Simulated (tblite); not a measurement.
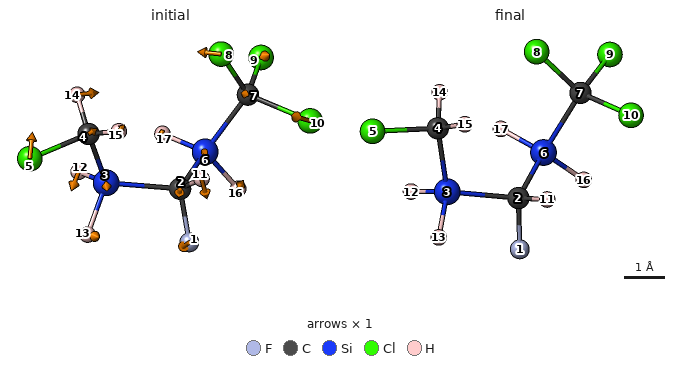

The structure of C₃H₇Cl₄FSi₂ before (left) and after (right) a relaxation, at one scale. The orange arrows give the displacements, at their true length.

A ball-and-stick model, seen at a tilt.

These are results of tblite 0.8.0, GFN2-xTB geometry optimisation, gas phase, not measurements. 

Question: Describe what moved and what it gained.

Answer: After 129 geometry steps the energy has fallen by 9.37 kcal/mol. Cl10 moves most after the best rigid fit: 0.91 Å. Largest moves by element: Cl 0.91 Å, H 0.69 Å, F 0.66 Å, C 0.36 Å, Si 0.31 Å. Among the contacts that change: Si6–C7 1.856 → 1.944 Å, C2–Si6 1.859 → 1.915 Å, C2–Si3 1.885 → 1.932 Å, C4–H14 1.112 → 1.087 Å. Bond angles that change, for instance: Si3–C2–Si6 112.7° → 121.3°, H16–Si6–H17 107.2° → 114.3°, C2–Si3–H12 112.9° → 107.5°. Among other motions, groups turn about C2–Si3 by about 30°, Si3–C4 by about 25°.

Cost: the GFN2-xTB geometry optimisation behind this (17 atoms in its input) took 3.2 s on one thread of Arm Neoverse N1, with a peak memory of 0.18 GiB. The host was shared with other jobs, which can slow a run.
